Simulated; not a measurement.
# MoS2 monolayer (2H) under uniaxial strain along a, the zigzag direction, with the width clamped, part 2 of 3

Wanted: the shifts of the zone-centre modes of MoS2 monolayer (2H) with strain.

DFT PBEsol, scalar-relativistic, plane waves, PAW; PAW set soft_1.

So far. Step 3 (Tight relaxation): The largest force component left is 0.015 meV/Å, within the tolerances set.

**4. Modes at rest**

Phonons follow from the second derivative of the energy, found here by linear response.

The modes at rest are the reference of the series.

Contents of input.yaml:

```yaml
crystal:
  lattice:
    - [3.1406000642, 0.0, 0.0]
    - [-1.5703000321, 2.7198394387, 0.0]
    - [0.0, 0.0, 30.0]
  atoms:
    - { symbol: Mo, position: [0.3333333333, 0.6666666667, 0.3333333333] }
    - { symbol: S, position: [0.6666666667, 0.3333333333, 0.3852806923] }
    - { symbol: S, position: [0.6666666667, 0.3333333333, 0.2813859744] }
  periodic: [true, true, false]
kpoints:
  mp_grid: { grid: [12, 12, 1] }
hamiltonian:
  xc: pbesol
  pseudopotentials: { kind: paw, paw: { folder: soft_1 }, xc_functional: pbe }
scf:
  occupations: { method: fixed }
output:
  eigenvalues: true
phonons:
  method: dfpt
```

Launch:

```
dft run input.yaml --threads 4 --pin off --max-ram 16384MiB --backend cpu --events-out ev --progress --plain --runs-dir out
```

Numbers of over 12 decimals in the logs are rounded to 6 here.

Log:

```text
[...]
Crystal: 3 atoms, lattice volume = 256.258 Å³
Basis set: ecut = 420 eV, 4961 PW (Γ), exchange–correlation on 48×48×432 points (8 copies of the dense FFT grid, shifted against one another)
Bands: 17, of which v1, the nominal top of the filled ones, is band 13 counted from 1 (12 counted from 0)
Symmetry: 12 space group operations
k-points: 43 of 144 (irreducible under 2 space group operations, time reversal used)
[...]
SCF iter   1: F=—  HF=-6671.600674 eV  |F-HF|=—  |Δ(HF+E_count)|=         —  Δρ=3.93e-2  dr2=5.78e0  ethr=3.10e-3  ⟨swp⟩=7.9  Hψ=5379  notcnv=0  defer=66
[...]
SCF iter  11: F=-6670.174277 eV  HF=-6670.174277 eV  |F-HF|=3.73e-11  |Δ(HF+E_count)|=  1.99e-10  Δρ=3.94e-8  dr2=5.82e-12  ethr=1.00e-12  ⟨swp⟩=21.6  Hψ=9128  notcnv=0
SCF 1 converged in 11 iterations: F = -6670.174277 eV  dr2 = 5.82e-12
[...]
DFPT response loops at Γ: preconditioner auto → none (the input reference at scf.mixing.eps_inf says where Resta's filter doesn't serve); β = 0.50; Broyden in place of MSR1
SCF converged after 11 iterations
Free energy (F): -6670.174277 eV
[...]
Internal energy: -6670.174277 eV  (E = F + TS)
E sigma→0 (E₀):  -6670.174277 eV
Fermi energy:    -5.968622 eV
[...]
--- Band table (eV; the first three rows and the last of 43) ---
  k-point 0: bands = [... 9 lower, -7.8155, -7.4266, -7.4266, -6.0406, -3.0716, -3.0716, -2.7952, -2.7952]
  k-point 1: bands = [... 9 lower, -8.2923, -7.5995, -7.1148, -6.0836, -3.2190, -3.1071, -2.9207, -2.8820]
  k-point 2: bands = [... 9 lower, -8.1506, -8.0049, -7.0302, -6.3013, -3.6041, -3.2856, -3.2095, -2.4509]
  k-point 42: bands = [... 9 lower, -9.2857, -8.9542, -7.5994, -6.4849, -3.6960, -2.9769, -2.8224, -1.1741]
--- Phonons (Γ-DFPT): 4 representative perturbations + reference, on 43 of 144 k-points (Σ response iterations 19) ---
  k mesh reduced under 2 symmetry operations, with k and −k counted as one. Each operation leaves every solved perturbation unchanged. A smaller set is not used because it would not reduce the number of displacements times k-points to solve
  ASR residual: 3.990e-5 → 0.000e0 eV/Å²; symmetrization residual: 7.631e-6 eV/Å²
  ASR residual per site (eV/Å²): 3.99e-5 3.12e-5 3.12e-5
  Γ frequencies (cm⁻¹): 0.00 0.00 0.00 285.72 285.72 386.51 386.51 406.70 472.24
  non-analytic LO–TO correction: not included (Born effective charges unavailable; polar crystals: no LO–TO splitting at Γ)
```

Wall time 22 s (4 threads of Intel Xeon Platinum 8488C (Sapphire Rapids), shared host); peak memory 1.1 GiB.

Reading the cycles: dr2 is the Hartree energy of the density residual (eV), the measure of convergence; HF is the Harris–Foulkes estimate of the energy, which meets the free energy F at convergence.

This step gave:

* sum-rule residual before enforcement: 3.99e-5 eV/Å²
* point group: -6m2
* highest optical mode at the zone centre (no LO-TO term): 472.2 cm⁻¹
* lowest optical zone-centre mode: 285.7 cm⁻¹

Without the LO-TO term. Patterns of degenerate modes are one choice out of their space. The modes at Γ (shares of kinetic energy by element, %):

```
mode  frequency (cm⁻¹)  symmetry  Mo %  S %
   1               0.0  acoustic    60   40
   2               0.0  acoustic    60   40
   3               0.0  acoustic    60   40
   4             285.7       E''     0  100
   5             285.7       E''     0  100
   6             386.5        E'    40   60
   7             386.5        E'    40   60
   8             406.7       A1'     0  100
   9             472.2      A2''    40   60
```

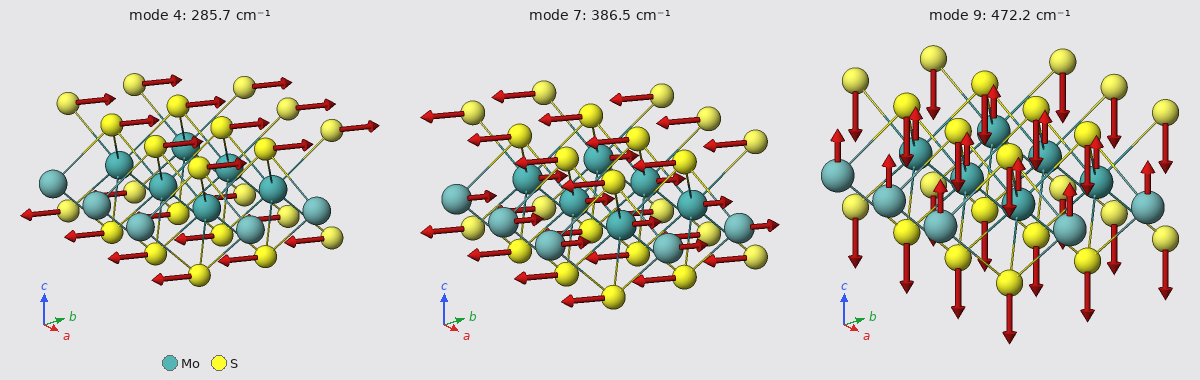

Displacement patterns of modes 4, 7 and 9 at Γ; arrows are exaggerated. 3×2×1 cells are drawn. Some periodic images of atoms are drawn too.

Before it was imposed, the acoustic sum rule was missed by 4.0e-5 eV/Å². Small misses are needed for a sound result but don't prove that mesh and cutoff are converged. The lowest optical mode is real, 286 cm⁻¹.

**5. A member of the series: uniaxial strain of +5 % along a, the zigzag direction, with the width clamped**

The cell takes a uniaxial strain of +5 % along a, the zigzag direction, with the width clamped. The cell is held, and the atoms relax in it.

input.yaml, the sections that differ from step 4:

```yaml
crystal:
  lattice:
    - [3.2976300672, 0.0, 0.0]
    - [-1.6488150336, 2.7198394387, 0.0]
    - [0.0, 0.0, 30.0]
  atoms:
    - { symbol: Mo, position: [0.3317310188, 0.6634620376, 0.3333333333] }
    - { symbol: S, position: [0.667467824, 0.3349356479, 0.3845641649] }
    - { symbol: S, position: [0.667467824, 0.3349356479, 0.2821025018] }
  periodic: [true, true, false]
output:
  forces: true
  stress: true
  eigenvalues: true
relax:
  adjacent_minimum: "off"
  f_tol: 0.001
  max_steps: 60
# kpoints, hamiltonian, scf: as in step 4
# phonons: removed
```

Log:

```text
[...]
--- Relaxed structure (5 steps of the walk, 5 accepted, 0 SCFs on fresh bases) ---
  F+E_penalty+E_count = -6670.09154416 eV   max|allowed force component| = 5.787e-6 eV/Å
  cell:  # Å, volume = 269.0707 Å³
    - [3.2976300672, 0.0, 0.0]
    - [-1.6488150336, 2.7198394387, 0.0]
    - [0.0, 0.0, 30.0]
  atoms:
    - { symbol: Mo, position: [0.331328, 0.662655, 0.333333] }
    - { symbol: S, position: [0.667669, 0.335339, 0.384389] }
    - { symbol: S, position: [0.667669, 0.335339, 0.282278] }
[key lines of the parts left out:]
SCF converged after 4 iterations
Free energy (F): -6670.091544 eV
Fermi energy:    -5.850667 eV
P = ½ c Tr σ = -3.7608 N/m
```

Run time: 18 s. Hardware: 4 threads; peak memory 0.7 GiB.

Relaxation path:

```
step  energy less that of the first step (eV)  largest force component (eV/Å)
   1                                   0.0000                          0.0978
   2                                  -0.0005                          0.0521
   3                                  -0.0006                          0.0039
   4                                  -0.0006                          0.0016
   5                                  -0.0006                          0.0000
```

The run keeps the 4 symmetry operations that it works with, so distortions that break them were not tested.

Final coordinates:

```xyz
3
Lattice="3.2976 0.0000 0.0000 -1.6488 2.7198 0.0000 0.0000 0.0000 30.0000" Properties=species:S:1:pos:R:3
Mo    0.0000    1.8023   10.0000
S     1.6488    0.9121   11.5317
S     1.6488    0.9121    8.4683
```

This step gave:

```yaml
gap_on_the_k_mesh: 1.283 eV
area_per_atom: 2.99 Å²
```

The largest force component left is 0.0058 meV/Å.

**6. Modes of this member: uniaxial strain of +5 % along a, the zigzag direction, with the width clamped**

The zone-centre modes follow for uniaxial strain of +5 % along a, the zigzag direction, with the width clamped.

input.yaml, the sections that differ from step 5:

```yaml
crystal:
  lattice:
    - [3.2976300672, 0.0, 0.0]
    - [-1.6488150336, 2.7198394387, 0.0]
    - [0.0, 0.0, 30.0]
  atoms:
    - { symbol: Mo, position: [0.3313277273, 0.6626554546, 0.3333333333] }
    - { symbol: S, position: [0.6676694697, 0.3353389394, 0.3843885602] }
    - { symbol: S, position: [0.6676694697, 0.3353389394, 0.2822781065] }
  periodic: [true, true, false]
output:
  eigenvalues: true
phonons:
  method: dfpt
# kpoints, hamiltonian, scf: as in step 5
# relax: removed
```

Log:

```text
zone centre: on kpoints.mp_grid the ground state, and the responses unless they are solved on pairs of k-points, stand on 43 of the mesh's 144 k-points, reduced under 2 symmetry operations, with k and −k counted as one. Each operation leaves every solved displacement unchanged or reverses it
[...]
Crystal: 3 atoms, lattice volume = 269.071 Å³
Basis set: ecut = 420 eV, 5297 PW (Γ), exchange–correlation on 48×48×432 points (8 copies of the dense FFT grid, shifted against one another)
Bands: 17, of which v1, the nominal top of the filled ones, is band 13 counted from 1 (12 counted from 0)
Symmetry: 4 space group operations
k-points: 43 of 144 (irreducible under 2 space group operations, time reversal used)
[...]
SCF iter   1: F=—  HF=-6671.620443 eV  |F-HF|=—  |Δ(HF+E_count)|=         —  Δρ=3.97e-2  dr2=6.54e0  ethr=3.10e-3  ⟨swp⟩=7.8  Hψ=5308  notcnv=0  defer=64
[...]
SCF iter  10: F=-6670.091544 eV  HF=-6670.091544 eV  |F-HF|=5.28e-11  |Δ(HF+E_count)|=  1.42e-10  Δρ=1.58e-7  dr2=5.74e-11  ethr=1.00e-12  ⟨swp⟩=21.5  Hψ=10458  notcnv=0
SCF 1 converged in 10 iterations: F = -6670.091544 eV  dr2 = 5.74e-11
[...]
SCF converged after 10 iterations
Free energy (F): -6670.091544 eV
[...]
Internal energy: -6670.091544 eV  (E = F + TS)
E sigma→0 (E₀):  -6670.091544 eV
Fermi energy:    -5.850664 eV
[...]
--- Band table (eV; the first three rows and the last of 43) ---
  k-point 0: bands = [... 9 lower, -7.8095, -7.6857, -7.4679, -5.8507, -3.4485, -3.2063, -3.1990, -2.8025]
  k-point 1: bands = [... 9 lower, -8.1936, -7.9893, -7.0903, -5.9063, -3.3886, -3.3252, -3.2472, -3.0598]
  k-point 2: bands = [... 9 lower, -8.6295, -8.4085, -6.9621, -6.1462, -3.6107, -3.5125, -3.4898, -2.7908]
  k-point 42: bands = [... 9 lower, -9.0947, -9.0714, -7.5925, -6.4713, -4.1011, -3.4203, -2.8023, -1.4849]
[...]
ASR residual: 3.809e-4 → 0.000e0 eV/Å²; symmetrization residual: 3.877e-6 eV/Å²
  ASR residual per site (eV/Å²): 3.81e-4 6.12e-5 6.12e-5
  Γ frequencies (cm⁻¹): 0.00 0.00 0.00 275.30 280.53 367.11 376.64 406.05 460.12
[...]
```

The job ended after 26 s (4 threads; peak memory 1.1 GiB; 100 s of CPU time).

This step gave:

- sum-rule residual before enforcement: 3.81e-4 eV/Å²
- point group: mm2
- highest optical mode at the zone centre (no LO-TO term): 460.1 cm⁻¹
- lowest optical zone-centre mode: 275.3 cm⁻¹

Without the LO-TO term. Patterns of degenerate modes are one choice out of their space. Modes at Γ, with each element's share of the kinetic energy:

```
mode  frequency (cm⁻¹)  symmetry  Mo %  S %
   1               0.0  acoustic    60   40
   2               0.0  acoustic    60   40
   3               0.0  acoustic    60   40
   4             275.3        A2     0  100
   5             280.5        B1     0  100
   6             367.1        B2    40   60
   7             376.6        A1    35   65
   8             406.1        A1     5   95
   9             460.1        B1    40   60
```

The lowest optical mode is real, 275 cm⁻¹, and the highest lies at 460.1 cm⁻¹.

For the highest optical mode at the zone centre (no LO-TO term), step 4 gave 472 cm⁻¹; this run, with strain 5 %, gives 460 cm⁻¹ (-3 %).

**7. Relaxation of a member: uniaxial strain of -3 % along a, the zigzag direction, with the width clamped**

The cell takes a uniaxial strain of -3 % along a, the zigzag direction, with the width clamped. The cell is held, and the atoms relax in it.

input.yaml, the sections that differ from step 6:

```yaml
crystal:
  lattice:
    - [3.0463820623, 0.0, 0.0]
    - [-1.5231910312, 2.7198394387, 0.0]
    - [0.0, 0.0, 30.0]
  atoms:
    - { symbol: Mo, position: [0.3341314471, 0.6682628943, 0.3333333333] }
    - { symbol: S, position: [0.6662676098, 0.3325352195, 0.3856471154] }
    - { symbol: S, position: [0.6662676098, 0.3325352195, 0.2810195512] }
  periodic: [true, true, false]
output:
  forces: true
  stress: true
  eigenvalues: true
relax:
  adjacent_minimum: "off"
  f_tol: 0.001
  max_steps: 60
# kpoints, hamiltonian, scf: as in step 6
# phonons: removed
```

Log:

```text
[...]
Crystal: 3 atoms, lattice volume = 248.570 Å³
Basis set: ecut = 420 eV, 4821 PW (Γ), exchange–correlation on 48×48×432 points (8 copies of the dense FFT grid, shifted against one another)
Bands: 17, of which v1, the nominal top of the filled ones, is band 13 counted from 1 (12 counted from 0)
Symmetry: 4 space group operations
[...]
--- Relaxed structure (4 steps of the walk, 4 accepted, 0 SCFs on fresh bases) ---
  F+E_penalty+E_count = -6670.13751042 eV   max|allowed force component| = 1.024e-5 eV/Å
  cell:  # Å, volume = 248.5701 Å³
    - [3.0463820623, 2.8001477605181098e-11, 0.0]
    - [-1.523191031175, 2.719839, 0.0]
    - [0.0, 0.0, 30.0]
  atoms:
    - { symbol: Mo, position: [0.334530, 0.669060, 0.333333] }
    - { symbol: S, position: [0.666068, 0.332137, 0.385832] }
    - { symbol: S, position: [0.666068, 0.332137, 0.280834] }
[key lines of the parts left out:]
SCF converged after 5 iterations
Free energy (F): -6670.137510 eV
Fermi energy:    -5.891132 eV
P = ½ c Tr σ = 2.8778 N/m
```

Elapsed: 14 s, on 4 threads; peak memory 0.65 GiB.

The steps of the relaxation:

```
step  energy less that of the first step (eV)  largest force component (eV/Å)
   1                                   0.0000                          0.1118
   2                                  -0.0007                          0.0348
   3                                  -0.0007                          0.0024
   4                                  -0.0007                          0.0000
```

The run keeps the 4 symmetry operations that it works with, so distortions that break them were not tested.

Final coordinates:

```
Mo S
1.0
     3.04638    0.00000    0.00000
    -1.52319    2.71984    0.00000
     0.00000    0.00000   30.00000
Mo S
1 2
Cartesian
  0.0000 1.8197 10.0000
  1.5232 0.9034 11.5750
  1.5232 0.9034 8.4250
```

This step gave:

```
gap on the k-mesh : 1.847 eV
area per atom     : 2.762 Å²
```

The largest force component left is 0.011 meV/Å.

[end of part 2 of 3]

[Logs are printed without paths, hosts, clocks, repeated set-up lines and the standing remarks that a program may print on its own settings, such as how far it seeks lower states.]

[Hosts, paths, dates, database ids (printed as entryN), source tags and the programs' standing remarks are cut or masked in the printed files.]
